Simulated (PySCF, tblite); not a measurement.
# C₂H₆S₂Zn: changes of charge

What do calculations give for the changes of charge of C₂H₆S₂Zn (`C[S][Zn][S]C`)?

Computed with tblite 0.8.0 and PySCF 2.14.0 and routines of our own; the level stands in each step. Atoms count from 0.

## Step 1: The starting structure

11 atoms, charge 0, multiplicity 1; geometry from: start built from the parent or by distance geometry.

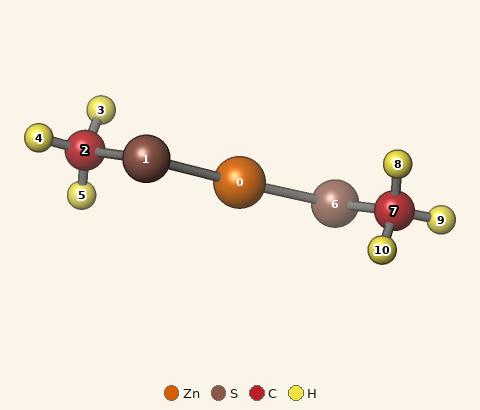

The starting geometry (zinc orange, sulfur brown, carbon red, hydrogen yellow); sticks join atoms by distance alone.

## Step 2: Optimising the geometry with GFN2-xTB

What the job is given:

```
{"job": {"kind": "relax", "xc": "GFN2-xTB", "basis": "xTB"}, "charge": 0, "multiplicity": 1}
Zn     0.046900     0.009200    -0.003100
S      0.015600    -0.040100     2.291600
C      0.749500    -1.718100     2.605800
H      0.094500    -2.458700     2.142200
H      0.750400    -1.832300     3.693100
H      1.730700    -1.768100     2.198400
S      0.010800     0.071200    -2.321500
C     -0.730600     1.714400    -2.598400
H     -1.735700     1.735000    -2.189800
H     -0.797100     1.807800    -3.678000
H     -0.124200     2.485000    -2.192100
```

Started as:

```bash
$ OMP_NUM_THREADS=1 python redox_run.py task.json out
```

One launch serves the whole session: the jobs run in the order shown.

The program printed:

```text
step      E/eV     max force
  0    -391.52710    1.120
  1    -391.55344    0.304
  2    -391.55711    0.152
  3    -391.55949    0.087
  4    -391.55998    0.068
  5    -391.56045    0.044
  6    -391.56057    0.031
  7    -391.56064    0.018
  8    -391.56066    0.016
  9    -391.56069    0.013
 10    -391.56071    0.012
 11    -391.56072    0.012
 12    -391.56073    0.011
 13    -391.56073    0.010
```

Along the way:

| step | energy from step 0 (eV) | largest force (eV/Å) |
| --- | --- | --- |
| 0 | 0.0000 | 1.1197 |
| 1 | -0.0263 | 0.3045 |
| 2 | -0.0300 | 0.1520 |
| 3 | -0.0324 | 0.0866 |
| 4 | -0.0329 | 0.0678 |
| 5 | -0.0333 | 0.0444 |
| 6 | -0.0335 | 0.0314 |
| 7 | -0.0335 | 0.0180 |
| 8 | -0.0336 | 0.0164 |
| 9 | -0.0336 | 0.0132 |
| 10 | -0.0336 | 0.0115 |
| 11 | -0.0336 | 0.0124 |
| 12 | -0.0336 | 0.0107 |
| 13 | -0.0336 | 0.0099 |

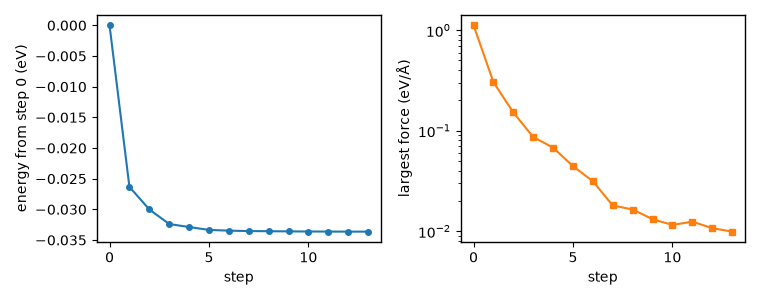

Energy and largest force along the relaxation.

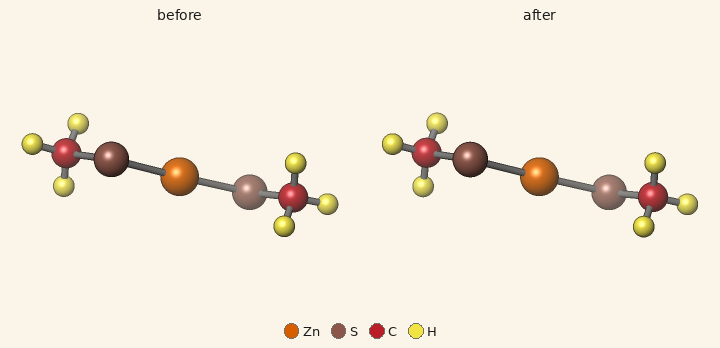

Before and after, at one scale.

Distances of close pairs at the start and the end, largest changes first:

| bond | before (Å) | after (Å) | change (Å) |
| --- | --- | --- | --- |
| S1–C2 | 1.858 | 1.828 | -0.030 |
| C7–H10 | 1.061 | 1.086 | +0.024 |
| C2–H5 | 1.064 | 1.086 | +0.022 |
| Zn0–S1 | 2.295 | 2.313 | +0.017 |
| C2–H4 | 1.093 | 1.086 | -0.008 |
| C2–H3 | 1.092 | 1.086 | -0.006 |
| Zn0–S6 | 2.320 | 2.314 | -0.006 |
| S6–C7 | 1.824 | 1.828 | +0.005 |

The end geometry stands in the next job.

## Step 3: Vibrational analysis with GFN2-xTB

What the job is given:

```
{"job": {"kind": "ir", "xc": "GFN2-xTB", "basis": "xTB"}, "charge": 0, "multiplicity": 1}
Zn     0.045195     0.012350    -0.007092
S      0.026912    -0.047373     2.304785
C      0.730128    -1.709329     2.596943
H      0.096532    -2.472343     2.155305
H      0.748093    -1.827048     3.676090
H      1.740775    -1.765232     2.204570
S      0.017461     0.067110    -2.319937
C     -0.741657     1.705898    -2.605060
H     -1.742056     1.738780    -2.184232
H     -0.794167     1.812593    -3.684369
H     -0.116356     2.489935    -2.188932
```

The program printed:

```text
mode    cm-1     km/mol
  1     -27.0      4.75
  2      -6.9      0.91
  3       7.8     15.87
  4      80.9      0.30
  5      94.3      5.32
  6     106.2      0.02
  7     160.6      5.92
  8     221.7      0.00
  9     296.5    102.22
 10     712.0      1.08
 11     713.3     10.06
 12     941.3      0.14
 13     941.4      0.35
 14     948.5      0.02
 15     949.3     18.08
 16    1314.7      0.10
 17    1315.6      7.71
 18    1441.8      2.63
 19    1441.8     14.21
 20    1451.9      2.51
 21    1452.0     15.75
 22    3023.2      2.28
 23    3024.7      1.36
 24    3030.2      7.86
 25    3031.8      6.72
 26    3046.8      0.57
 27    3048.3      0.74
ZPE 196.370  H(298)-E 224.662  G(298)-E 99.889 kJ/mol  S 418.49 J/(mol K)
```

Which atoms move in the most intense modes:

| cm⁻¹ | km/mol | atoms |
| --- | --- | --- |
| 8 | 15.9 | S6 23 %, S1 22 %, Zn0 16 % |
| 296 | 102.2 | Zn0 46 %, S1 26 %, S6 26 % |
| 713 | 10.1 | C2 48 %, S1 25 %, C7 12 % |
| 949 | 18.1 | H9 26 %, H4 23 % |
| 1316 | 7.7 | H9 19 %, H10 17 %, H8 17 %, H4 12 % |
| 1442 | 14.2 | H8 36 %, H10 36 % |
| 1452 | 15.8 | H9 45 %, H10 18 %, H8 17 % |
| 3030 | 7.9 | H10 48 %, H8 43 % |

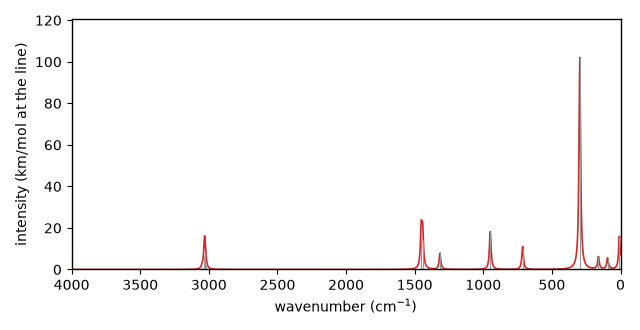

The infrared spectrum from these modes, unscaled. Lines are broadened to a width of 14 cm⁻¹ (Lorentzian).

## Step 4: Geometry optimisation at PBE-D3(BJ)/ma-def2-SVP

Settings changed since step 3:

```diff
@@ -1,2 +1,2 @@
-{"job": {"kind": "ir", "xc": "GFN2-xTB", "basis": "xTB"}, "charge": 0, "multiplicity": 1}
+{"job": {"xc": "PBE", "basis": "ma-def2-SVP", "d3": "d3bj", "grid": 1, "kind": "geom"}, "charge": 0, "multiplicity": 1}
 Zn     0.045195     0.012350    -0.007092
```

The program printed:

```text
step   0  E = -2654.37287358  max force = 0.021531
step   1  E = -2654.38021020  max force = 0.002564
step   2  E = -2654.38036025  max force = 0.001049
step   3  E = -2654.38038401  max force = 0.000673
step   4  E = -2654.38043703  max force = 0.001008
step   5  E = -2654.38019781  max force = 0.006477
step   6  E = -2654.38051259  max force = 0.003377
step   7  E = -2654.38064179  max force = 0.003287
step   8  E = -2654.38101254  max force = 0.001809
step   9  E = -2654.38177238  max force = 0.002969
step  10  E = -2654.38199603  max force = 0.003037
step  11  E = -2654.38234130  max force = 0.001406
step  12  E = -2654.38237643  max force = 0.000791
step  13  E = -2654.38239288  max force = 0.000292
step  14  E = -2654.38239248  max force = 0.000289
optimisation converged
```

Wall time 83 s (1 thread of AMD EPYC 9R45, shared host); peak memory 0.51 GiB.

Step by step: (the energy doesn't fall at every step)

| step | energy from step 0 (eV) | largest force component (eV/Å) |
| --- | --- | --- |
| 0 | 0.0000 | 1.1072 |
| 1 | -0.1996 | 0.1318 |
| 2 | -0.2037 | 0.0539 |
| 3 | -0.2044 | 0.0346 |
| 4 | -0.2058 | 0.0518 |
| 5 | -0.1993 | 0.3331 |
| 6 | -0.2079 | 0.1737 |
| 7 | -0.2114 | 0.1690 |
| 8 | -0.2215 | 0.0930 |
| 9 | -0.2421 | 0.1527 |
| 10 | -0.2482 | 0.1562 |
| 11 | -0.2576 | 0.0723 |
| 12 | -0.2586 | 0.0407 |
| 13 | -0.2590 | 0.0150 |
| 14 | -0.2590 | 0.0149 |

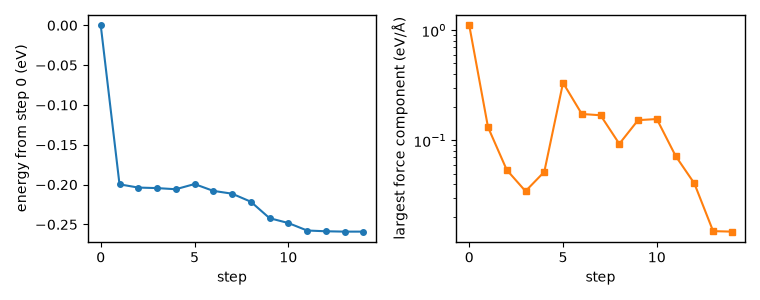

Energy and largest force along the relaxation.

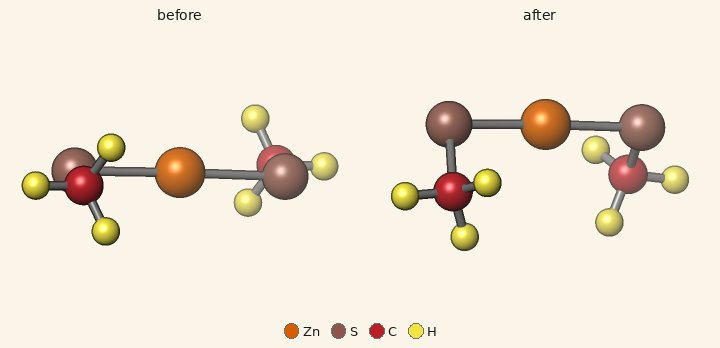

Before and after, at one scale.

Close pairs (by a distance rule), those that changed most:

| bond | before (Å) | after (Å) | change (Å) |
| --- | --- | --- | --- |
| Zn0–S6 | 2.314 | 2.188 | -0.126 |
| Zn0–S1 | 2.313 | 2.188 | -0.125 |
| C2–H4 | 1.086 | 1.107 | +0.021 |
| C7–H9 | 1.086 | 1.107 | +0.021 |
| C2–H3 | 1.086 | 1.107 | +0.021 |
| C2–H5 | 1.086 | 1.106 | +0.021 |
| C7–H8 | 1.086 | 1.107 | +0.021 |
| C7–H10 | 1.086 | 1.107 | +0.021 |

The final coordinates are the input of the step that follows.

| at the end point | value |
| --- | --- |
| point group (found at 0.08 Å tolerance) | C2 |
| rotational constants (GHz, main isotopes) | 6.382, 0.898, 0.889 |
| dipole moment (D) | 1.83 |

## Step 5: Single point (C₂H₆S₂Zn): PBE0-D3(BJ)/ma-def2-SVP

Geometry: PBE-D3(BJ)/ma-def2-SVP.

What the job is given:

```
{"job": {"kind": "sp", "xc": "PBE0", "basis": "ma-def2-SVP", "d3": "d3bj", "grid": 2}, "charge": 0, "multiplicity": 1}
Zn     0.958331     0.435954     0.018935
S      1.005453     0.183846     2.191361
C      0.452034    -1.571392     2.338095
H     -0.561935    -1.725872     1.922676
H      0.420168    -1.799079     3.420939
H      1.161733    -2.271853     1.858548
S      0.857118     0.651529    -2.155565
C     -0.814546     1.407964    -2.355336
H     -1.618169     0.755473    -1.964232
H     -0.970382     1.533130    -3.444128
H     -0.878988     2.404971    -1.879745
```

The program printed:

```text
coarse grid: 45264 points
cycle   1  E = -2654.4287854928  dE = -2.286e-01  |g| = 5.271e-01  |ddm| = 3.652e+00
cycle   2  E = -2654.3743677634  dE =  5.442e-02  |g| = 7.776e-01  |ddm| = 1.969e+00
cycle   3  E = -2654.4905837089  dE = -1.162e-01  |g| = 4.152e-02  |ddm| = 1.120e+00
cycle   4  E = -2654.4909186665  dE = -3.350e-04  |g| = 1.587e-02  |ddm| = 8.623e-02
cycle   5  E = -2654.4909826811  dE = -6.401e-05  |g| = 4.205e-03  |ddm| = 2.844e-02
cycle   6  E = -2654.4909872987  dE = -4.618e-06  |g| = 6.988e-04  |ddm| = 7.361e-03
final grid: 91184 points
cycle   7  E = -2654.4909788004  dE =  2.895e-08  |g| = 8.387e-04  |ddm| = 3.264e-03
cycle   8  E = -2654.4909786627  dE =  1.377e-07  |g| = 1.178e-03  |ddm| = 3.338e-03
cycle   9  E = -2654.4909790053  dE = -3.426e-07  |g| = 1.421e-04  |ddm| = 1.835e-03
cycle  10  E = -2654.4909790085  dE = -3.189e-09  |g| = 1.318e-05  |ddm| = 1.605e-04
converged SCF energy = -2654.4909790085
```

Run time: 6.4 s. Hardware: 1 thread of AMD EPYC 9R45, shared host; peak memory 0.58 GiB.

The fields below are evaluated on a grid from the run's orbitals.

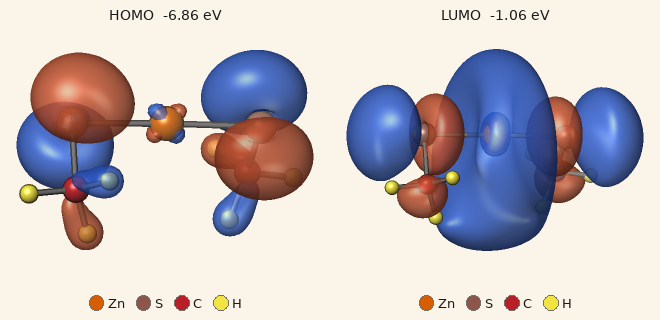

Frontier orbitals at PBE0/ma-def2-SVP; each surface holds 70 % of the orbital's density, blue and red mark the sign.

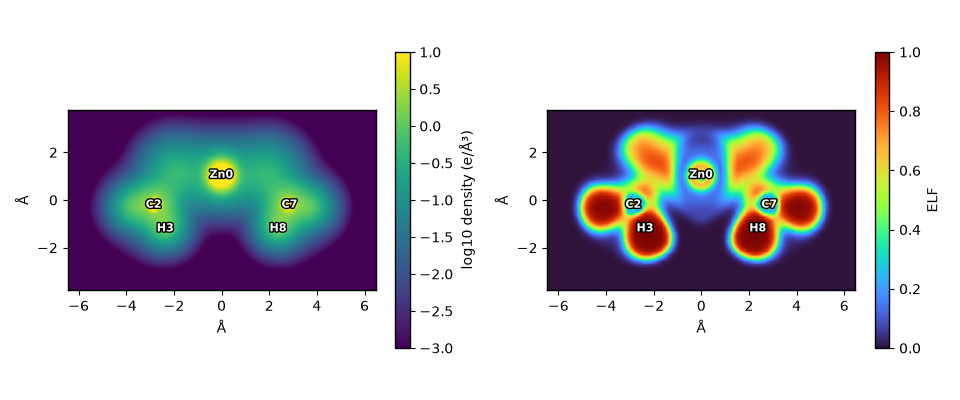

Density (left) and ELF (right) in a plane through or near 5 of the atoms.

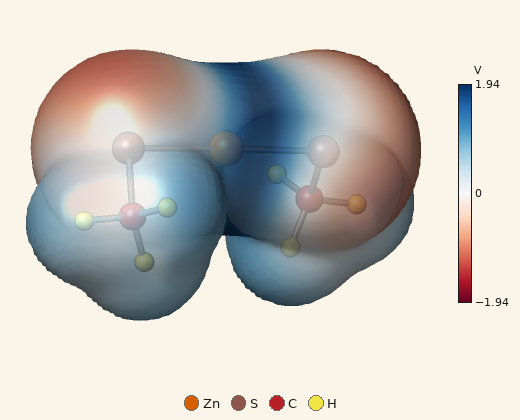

Electrostatic potential on the surface of density 0.002 e/bohr³; red is low, blue high. It runs from -1.10 V near S1 to 1.94 V near Zn0.

## Step 6: Single point (C2H6S2Zn− (doublet)): PBE0-D3(BJ)/ma-def2-SVP

Geometry: PBE-D3(BJ)/ma-def2-SVP, that of another charge or spin state.

Settings changed since step 5:

```diff
@@ -1,2 +1,2 @@
-{"job": {"kind": "sp", "xc": "PBE0", "basis": "ma-def2-SVP", "d3": "d3bj", "grid": 2}, "charge": 0, "multiplicity": 1}
+{"job": {"kind": "sp", "xc": "PBE0", "basis": "ma-def2-SVP", "d3": "d3bj", "grid": 2}, "charge": -1, "multiplicity": 2}
 Zn     0.958331     0.435954     0.018935
```

The program printed:

```text
final grid: 91184 points
cycle   1  E = -2654.4640577019  dE =  2.787e-03  |g| = 2.085e-01  |ddm| = 2.822e+00
cycle   2  E = -2654.4460660729  dE =  1.799e-02  |g| = 3.078e-01  |ddm| = 1.839e+00
cycle   3  E = -2654.4873016273  dE = -4.124e-02  |g| = 2.851e-02  |ddm| = 1.101e+00
cycle   4  E = -2654.4877371237  dE = -4.355e-04  |g| = 5.949e-03  |ddm| = 1.999e-01
cycle   5  E = -2654.4877972172  dE = -6.009e-05  |g| = 2.971e-03  |ddm| = 1.437e-01
cycle   6  E = -2654.4878111783  dE = -1.396e-05  |g| = 1.429e-03  |ddm| = 6.588e-02
cycle   7  E = -2654.4878173110  dE = -6.133e-06  |g| = 3.050e-04  |ddm| = 8.071e-02
cycle   8  E = -2654.4878177736  dE = -4.626e-07  |g| = 1.476e-04  |ddm| = 2.490e-02
cycle   9  E = -2654.4878178478  dE = -7.421e-08  |g| = 9.153e-05  |ddm| = 5.706e-03
cycle  10  E = -2654.4878178908  dE = -4.304e-08  |g| = 4.699e-05  |ddm| = 5.098e-03
cycle  11  E = -2654.4878179053  dE = -1.446e-08  |g| = 2.171e-05  |ddm| = 2.446e-03
cycle  12  E = -2654.4878179100  dE = -4.778e-09  |g| = 1.217e-05  |ddm| = 1.783e-03
converged SCF energy = -2654.4878179100
```

Wall time 42 s (1 thread of AMD EPYC 9R45, shared host); peak memory 0.68 GiB.

[end of part 1 of 3]
